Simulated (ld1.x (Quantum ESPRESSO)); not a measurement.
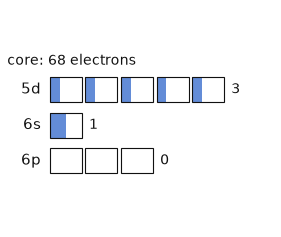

The valence shells of the reference configuration: a box for each of the 2l + 1 orbitals, shaded by the share of the shell that is filled, with the electron count at the right.

## Hf: pseudopotential generation (part 1 of 2)

- system: hafnium (Hf, Z = 72), core [Xe] 4f14, reference valence 5d3 6s1 6p0, valence charge 4.
- method: PAW potential, PBE, scalar-relativistic, made with ld1.x (Quantum ESPRESSO) 7.5

**The input**
```
 &input
   title='Hf', zed=72., rel=1, dft='PBE', iswitch=3,
   config='[Xe] 4f14 5d3 6s1 6p0',
   nld=3, rlderiv=4.65, eminld=-2.0, emaxld=5.0, deld=0.02
 /
 &inputp
   pseudotype=3, lpaw=.true., tm=.true., lloc=-2, rcloc=2.44,
   nlcc=.true., new_core_ps=.true., rcore=1.40,
   which_augfun='PSQ', rmatch_augfun_nc=.true.,
   file_pseudopw='Hf.UPF', file_wfcaegen='ae.wfc', file_wfcncgen='nc.wfc', file_beta='beta', file_chi='chi', file_wfcusgen='us.wfc'
 /
6
6S  1  0   1.00   0.00  2.80  3.20  0.0
6S  1  0   0.00   3.20  2.80  3.20  0.0
6P  2  1   0.00   0.00  3.10  4.28  0.0
6P  2  1   0.00   1.20  3.10  4.28  0.0
5D  3  2   3.00   0.00  2.00  2.34  0.0
5D  3  2   0.00   2.15  2.00  2.34  0.0
 &test
   configts(1)='5d3 6s1 6p0'
 /
```

**Input of the test run**
```
 &input
   title='Hf', zed=72., rel=1, dft='PBE', iswitch=2,
   config='[Xe] 4f14 5d3 6s1 6p0'
 /
 &test
   file_pseudo='Hf.UPF', nconf=8,
   configts(1)='5d3 6s1 6p0',
   configts(2)='5d2 6s2 6p0',
   configts(3)='5d2 6s1 6p0',
   configts(4)='5d2 6s0 6p0',
   configts(5)='5d2 6s0 6p2',
   configts(6)='5d2 6s1.5 6p0',
   configts(7)='5d1 6s2 6p1',
   configts(8)='5d1 6s2 6p0'
 /
```

Run as:
```bash
ld1.x < Hf.in > Hf.out
```

**Output**
```
     Program LD1 v.7.5
     --------------------------- All-electron run ----------------------------

     Hf
     scalar relativistic calculation

     atomic number is 72.00
     dft =PBE   lsd =0 sic =0 latt =0  beta=0.20 tr2=1.0E-14
     Exchange-correlation= PBE
                           (   1   4   3   4   0   0   0)
     mesh =1271 r(mesh) =  99.31870 a.u. xmin = -7.00 dx = 0.01250
     1 Ry =  13.60569312 eV, c = 137.03599908

     n l     nl                  e(Ry)          e(Ha)          e(eV)
     1 0     1S 1( 2.00)     -4798.5168     -2399.2584    -65287.1464
     2 0     2S 1( 2.00)      -820.5458      -410.2729    -11164.0944
     2 1     2P 1( 6.00)      -720.4161      -360.2081     -9801.7609
     3 0     3S 1( 2.00)      -186.8886       -93.4443     -2542.7486
     3 1     3P 1( 6.00)      -156.9802       -78.4901     -2135.8248
     4 0     4S 1( 2.00)       -37.5727       -18.7863      -511.2023
     4 1     4P 1( 6.00)       -27.7624       -13.8812      -377.7265
     3 2     3D 1(10.00)      -121.6043       -60.8021     -1654.5106
     5 0     5S 1( 2.00)        -4.8236        -2.4118       -65.6280
     5 1     5P 1( 6.00)        -2.5208        -1.2604       -34.2975
     4 2     4D 1(10.00)       -15.0899        -7.5450      -205.3090
     4 3     4F 1(14.00)        -1.1368        -0.5684       -15.4673
     5 2     5D 1( 3.00)        -0.1460        -0.0730        -1.9868
     6 0     6S 1( 1.00)        -0.3482        -0.1741        -4.7369
     6 1     6P 1( 0.00)        -0.0939        -0.0470        -1.2782

     final scf error:  6.9E-15 reached in  28 iterations

     Etot =  -30156.252406 Ry,  -15078.126203 Ha, -410296.715970 eV

     Ekin =   33046.393428 Ry,   16523.196714 Ha,  449619.087804 eV
     Encl =  -74406.815227 Ry,  -37203.407614 Ha,-1012356.294242 eV
     Eh   =   11819.445539 Ry,    5909.722769 Ha,  160811.748882 eV
     Exc  =    -615.276145 Ry,    -307.638072 Ha,   -8371.258414 eV

     normalization and overlap integrals

     s(1S/1S) =  1.000000  <r> =   0.0190  <r2> =    0.0005  r(max) =   0.0120
     s(2S/2S) =  1.000000  <r> =   0.0804  <r2> =    0.0076  r(max) =   0.0679
     s(2P/2P) =  1.000000  <r> =   0.0717  <r2> =    0.0063  r(max) =   0.0556
     s(3S/3S) =  1.000000  <r> =   0.2086  <r2> =    0.0498  r(max) =   0.1917
     s(3P/3P) =  1.000000  <r> =   0.2085  <r2> =    0.0504  r(max) =   0.1893
     s(4S/4S) =  1.000000  <r> =   0.4682  <r2> =    0.2475  r(max) =   0.4375
     s(4P/4P) =  1.000000  <r> =   0.4976  <r2> =    0.2818  r(max) =   0.4599
     s(3D/3D) =  1.000000  <r> =   0.1890  <r2> =    0.0419  r(max) =   0.1550
     s(5S/5S) =  1.000000  <r> =   1.1366  <r2> =    1.4546  r(max) =   1.0109
     s(5P/5P) =  1.000000  <r> =   1.3479  <r2> =    2.0698  r(max) =   1.1599
     s(4D/4D) =  1.000000  <r> =   0.5351  <r2> =    0.3322  r(max) =   0.4716
     s(4F/4F) =  1.000000  <r> =   0.6782  <r2> =    0.5984  r(max) =   0.4542
     s(5D/5D) =  1.000000  <r> =   2.7044  <r2> =    9.4226  r(max) =   1.7304
     s(6S/6S) =  1.000000  <r> =   3.5435  <r2> =   14.3820  r(max) =   2.9619
     s(6P/6P) =  1.000000  <r> =   5.4124  <r2> =   34.3644  r(max) =   4.2560

     ------------------------ End of All-electron run ------------------------

     --------------------- Generating PAW atomic setup --------------------

      Generating local potential from pseudized AE potential:
      Matching radius rcloc =   2.4400
      Enforcing V''(0)=0 (lloc=-2)

      Local pseudo, rcloc= 2.456 Estimated cut-off energy=     5.46 Ry

      Computing core charge for nlcc:

       r > 1.42 : true rho core
      Core charge pseudized with two Bessel functions
      Integrated core pseudo-charge :  18.30
      Wfc-us  6S rcutus= 3.233  Estimated cut-off energy=     4.39 Ry
      Wfc-us  6S rcutus= 3.233  Estimated cut-off energy=    11.36 Ry
      Wfc-us  6P rcutus= 4.256  Estimated cut-off energy=     4.14 Ry
      Wfc-us  6P rcutus= 4.256  Estimated cut-off energy=     8.22 Ry
      Wfc-us  5D rcutus= 2.336  Estimated cut-off energy=    20.76 Ry
      Wfc-us  5D rcutus= 2.336  Estimated cut-off energy=    36.98 Ry

     Required augmentation: PSQ   radius:    4.280000
      Problem with multipole  4  1:  4  1 l3=  2      0.0000625

     Q pseudized with Bessel functions
     Expected ecutrho=     109.3090 due to l1=  2   l2=  2

     Estimated PAW energy = -617.645164 Ryd

     The PAW screened D coefficients
     0.66981     0.24676     0.00000     0.00000     0.00000     0.00000
     0.24676     0.36454     0.00000     0.00000     0.00000     0.00000
     0.00000     0.00000     0.14512     0.19788     0.00000     0.00000
     0.00000     0.00000     0.19788     0.33441     0.00000     0.00000
     0.00000     0.00000     0.00000     0.00000    -0.56728    -0.67935
     0.00000     0.00000     0.00000     0.00000    -0.67935    -1.60693

     The PAW descreened D coefficients (US)
     0.31271     0.30514     0.00000     0.00000     0.00000     0.00000
     0.30514     0.60131     0.00000     0.00000     0.00000     0.00000
     0.00000     0.00000     0.08581     0.10431     0.00000     0.00000
     0.00000     0.00000     0.10431    -0.32059     0.00000     0.00000
     0.00000     0.00000     0.00000     0.00000    -0.33396    -0.67309
     0.00000     0.00000     0.00000     0.00000    -0.67309    -1.94651

     ------------------- End of pseudopotential generation -------------------

     --------------------------- All-electron run ----------------------------

     Hf
     scalar relativistic calculation

     atomic number is 72.00
     dft = SLA  PW   PBX  PBC   lsd =0 sic =0 latt =0  beta=0.20 tr2=1.0E-14
     Exchange-correlation=  SLA  PW   PBX  PBC
                           (   1   4   3   4   0   0   0)
     mesh =1271 r(mesh) =  99.31870 a.u. xmin = -7.00 dx = 0.01250
     1 Ry =  13.60569312 eV, c = 137.03599908

     n l     nl                  e(Ry)          e(Ha)          e(eV)
     1 0     1S 1( 2.00)     -4798.5168     -2399.2584    -65287.1464
     2 0     2S 1( 2.00)      -820.5458      -410.2729    -11164.0944
     2 1     2P 1( 6.00)      -720.4161      -360.2081     -9801.7609
     3 0     3S 1( 2.00)      -186.8886       -93.4443     -2542.7486
     3 1     3P 1( 6.00)      -156.9802       -78.4901     -2135.8248
     4 0     4S 1( 2.00)       -37.5727       -18.7863      -511.2023
     4 1     4P 1( 6.00)       -27.7624       -13.8812      -377.7265
     3 2     3D 1(10.00)      -121.6043       -60.8021     -1654.5106
     5 0     5S 1( 2.00)        -4.8236        -2.4118       -65.6280
     5 1     5P 1( 6.00)        -2.5208        -1.2604       -34.2975
     4 2     4D 1(10.00)       -15.0899        -7.5450      -205.3090
     4 3     4F 1(14.00)        -1.1368        -0.5684       -15.4673
     5 2     5D 1( 3.00)        -0.1460        -0.0730        -1.9868
     6 0     6S 1( 1.00)        -0.3482        -0.1741        -4.7369
     6 1     6P 1( 0.00)        -0.0939        -0.0470        -1.2782

     final scf error:  6.9E-15 reached in  28 iterations

     Etot =  -30156.252406 Ry,  -15078.126203 Ha, -410296.715970 eV

     Ekin =   33046.393428 Ry,   16523.196714 Ha,  449619.087804 eV
     Encl =  -74406.815227 Ry,  -37203.407614 Ha,-1012356.294242 eV
     Eh   =   11819.445539 Ry,    5909.722769 Ha,  160811.748882 eV
     Exc  =    -615.276145 Ry,    -307.638072 Ha,   -8371.258414 eV

     normalization and overlap integrals

     s(1S/1S) =  1.000000  <r> =   0.0190  <r2> =    0.0005  r(max) =   0.0120
     s(2S/2S) =  1.000000  <r> =   0.0804  <r2> =    0.0076  r(max) =   0.0679
     s(2P/2P) =  1.000000  <r> =   0.0717  <r2> =    0.0063  r(max) =   0.0556
     s(3S/3S) =  1.000000  <r> =   0.2086  <r2> =    0.0498  r(max) =   0.1917
     s(3P/3P) =  1.000000  <r> =   0.2085  <r2> =    0.0504  r(max) =   0.1893
     s(4S/4S) =  1.000000  <r> =   0.4682  <r2> =    0.2475  r(max) =   0.4375
     s(4P/4P) =  1.000000  <r> =   0.4976  <r2> =    0.2818  r(max) =   0.4599
     s(3D/3D) =  1.000000  <r> =   0.1890  <r2> =    0.0419  r(max) =   0.1550
     s(5S/5S) =  1.000000  <r> =   1.1366  <r2> =    1.4546  r(max) =   1.0109
     s(5P/5P) =  1.000000  <r> =   1.3479  <r2> =    2.0698  r(max) =   1.1599
     s(4D/4D) =  1.000000  <r> =   0.5351  <r2> =    0.3322  r(max) =   0.4716
     s(4F/4F) =  1.000000  <r> =   0.6782  <r2> =    0.5984  r(max) =   0.4542
     s(5D/5D) =  1.000000  <r> =   2.7044  <r2> =    9.4226  r(max) =   1.7304
     s(6S/6S) =  1.000000  <r> =   3.5435  <r2> =   14.3820  r(max) =   2.9619
     s(6P/6P) =  1.000000  <r> =   5.4124  <r2> =   34.3644  r(max) =   4.2560

     ------------------------ End of All-electron run ------------------------

     Computing logarithmic derivative in   4.67441
     Computing logarithmic derivative in   4.67441
     Computing the partial wave expansion
     R is outside the sphere for l=    0 j= 0.00
     R is outside the sphere for l=    0 j= 0.00
     R is outside the sphere for l=    1 j= 0.00
     R is outside the sphere for l=    1 j= 0.00
     R is outside the sphere for l=    2 j= 0.00
     R is outside the sphere for l=    2 j= 0.00

     ---------------------- Testing the pseudopotential ----------------------

     Hf
     scalar relativistic calculation

     atomic number is 72.00   valence charge is  4.00
     dft = SLA  PW   PBX  PBC   lsd =0 sic =0 latt =0  beta=0.20 tr2=1.0E-14
     mesh =1271 r(mesh) =  99.31870 xmin = -7.00 dx = 0.01250

     n l     nl             e AE (Ry)        e PS (Ry)    De AE-PS (Ry)
     3 2     5D   1( 3.00)       -0.14602       -0.14602        0.00000
     1 0     6S   1( 1.00)       -0.34816       -0.34816        0.00000
     2 1     6P   1( 0.00)       -0.09394       -0.09394        0.00000

     eps = 9.7E-16  iter =  3

     Etot =  -30156.252406 Ry,  -15078.126203 Ha, -410296.715970 eV
     Etotps =  -617.645164 Ry,    -308.822582 Ha,   -8403.490565 eV

     Ekin =      19.677435 Ry,       9.838717 Ha,     267.725138 eV
     Encl =     -27.094892 Ry,     -13.547446 Ha,    -368.644783 eV
     Ehrt =       5.048437 Ry,       2.524219 Ha,      68.687485 eV
     Ecxc =    -615.276144 Ry,    -307.638072 Ha,   -8371.258405 eV
     (Ecc =     -32.134338 Ry,     -16.067169 Ha,    -437.209939 eV)

     ---------------------- End of pseudopotential test ----------------------
```

**Output of the test run (extracts)**
```
     ---------------------- Testing the pseudopotential ----------------------

     Hf
     scalar relativistic calculation

     atomic number is 72.00   valence charge is  4.00
     dft =SLA  PW   PBX  PBC   lsd =0 sic =0 latt =0  beta=0.20 tr2=1.0E-14
     mesh =1271 r(mesh) =  99.31870 xmin = -7.00 dx = 0.01250

     n l     nl             e AE (Ry)        e PS (Ry)    De AE-PS (Ry)
     3 2     5D   1( 3.00)       -0.14602       -0.14602        0.00000
     1 0     6S   1( 1.00)       -0.34816       -0.34816        0.00000
     2 1     6P   1( 0.00)       -0.09394       -0.09394        0.00000

     eps = 9.7E-16  iter =  3

     Etot =  -30156.252406 Ry,  -15078.126203 Ha, -410296.715970 eV
     Etotps =  -617.645164 Ry,    -308.822582 Ha,   -8403.490565 eV

     Ekin =      19.677435 Ry,       9.838717 Ha,     267.725138 eV
     Encl =     -27.094892 Ry,     -13.547446 Ha,    -368.644783 eV
     Ehrt =       5.048437 Ry,       2.524219 Ha,      68.687485 eV
     Ecxc =    -615.276144 Ry,    -307.638072 Ha,   -8371.258405 eV
     (Ecc =     -32.134338 Ry,     -16.067169 Ha,    -437.209939 eV)

     ---------------------- End of pseudopotential test ----------------------

     ---------------------- Testing the pseudopotential ----------------------

     Hf
     scalar relativistic calculation

     atomic number is 72.00   valence charge is  4.00
     dft =SLA  PW   PBX  PBC   lsd =0 sic =0 latt =0  beta=0.20 tr2=1.0E-14
     mesh =1271 r(mesh) =  99.31870 xmin = -7.00 dx = 0.01250

     n l     nl             e AE (Ry)        e PS (Ry)    De AE-PS (Ry)
     3 2     5D   1( 2.00)       -0.19761       -0.20022        0.00261
     1 0     6S   1( 2.00)       -0.37544       -0.37523       -0.00021
     2 1     6P   1( 0.00)       -0.10262       -0.10188       -0.00073

     eps = 4.6E-15  iter = 11

     Etot =  -30156.442974 Ry,  -15078.221487 Ha, -410299.308784 eV
     Etotps =  -617.834734 Ry,    -308.917367 Ha,   -8406.069789 eV
     dEtot_ae =      -0.190568 Ry
     dEtot_ps =      -0.189569 Ry,   Delta E=      -0.000999 Ry

     Ekin =      19.003691 Ry,       9.501846 Ha,     258.558394 eV
     Encl =     -26.633076 Ry,     -13.316538 Ha,    -362.361466 eV
     Ehrt =       4.892449 Ry,       2.446224 Ha,      66.565159 eV
     Ecxc =    -615.097798 Ry,    -307.548899 Ha,   -8368.831876 eV
     (Ecc =     -32.134338 Ry,     -16.067169 Ha,    -437.209939 eV)

     ---------------------- End of pseudopotential test ----------------------

     ---------------------- Testing the pseudopotential ----------------------

     Hf
     scalar relativistic calculation

     atomic number is 72.00   valence charge is  4.00
     dft =SLA  PW   PBX  PBC   lsd =0 sic =0 latt =0  beta=0.20 tr2=1.0E-14
     mesh =1271 r(mesh) =  99.31870 xmin = -7.00 dx = 0.01250

     n l     nl             e AE (Ry)        e PS (Ry)    De AE-PS (Ry)
     3 2     5D   1( 2.00)       -0.67663       -0.68237        0.00574  !
     1 0     6S   1( 1.00)       -0.80664       -0.80817        0.00153
     2 1     6P   1( 0.00)       -0.46737       -0.46769        0.00032

     eps = 3.9E-15  iter = 10

     Etot =  -30155.856735 Ry,  -15077.928367 Ha, -410291.332596 eV
     Etotps =  -617.247731 Ry,    -308.623865 Ha,   -8398.083206 eV
     dEtot_ae =       0.395671 Ry
     dEtot_ps =       0.397434 Ry,   Delta E=      -0.001763 Ry

     Ekin =      18.236411 Ry,       9.118205 Ha,     248.119006 eV
     Encl =     -23.897701 Ry,     -11.948850 Ha,    -325.144782 eV
     Ehrt =       3.173855 Ry,       1.586927 Ha,      43.182492 eV
     Ecxc =    -614.760295 Ry,    -307.380148 Ha,   -8364.239923 eV
     (Ecc =     -32.134338 Ry,     -16.067169 Ha,    -437.209939 eV)

     ---------------------- End of pseudopotential test ----------------------
```

(Continued in part 2.) Outcome of the run: generated.

Cost: the calculation behind this took 3.1 s on one thread (processor not recorded).
